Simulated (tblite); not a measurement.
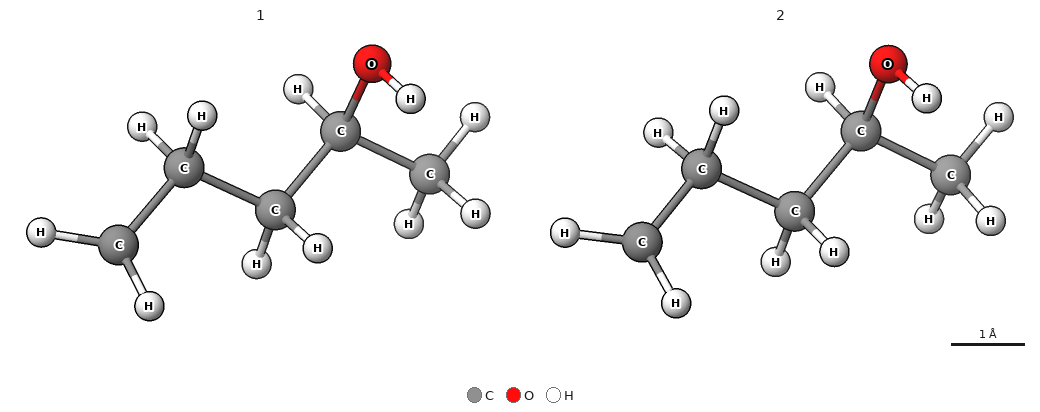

Two geometries of C₅H₁₁O (multiplicity 2), drawn at one scale. One is the start of a relaxation, the other its converged end. Style: ball-and-stick. Shown at a tilt.

The calculation used GFN2-xTB geometry optimisation, gas phase (tblite). 

Which of the two is the end point?

Answer. Structure 2 is the relaxed one. After 58 geometry steps the energy has fallen by 6.92 kJ/mol. The largest move after the best rigid fit is that of an H atom, 0.17 Å. Largest moves by element: H 0.17 Å, C 0.10 Å, O 0.06 Å. Near-neighbour distances that change, for instance: C–C 1.498 → 1.470 Å, C–H 1.113 → 1.095 Å, C–C 1.515 → 1.532 Å, C–H 1.096 → 1.104 Å. Among the angles between lasting bonds that change: C–C–H 111.1° → 107.1°, C–C–H 107.8° → 110.3°, O–C–H 106.7° → 104.3°. The run took 0.22 s on 1 thread of Arm Neoverse V2, with other jobs on the host.
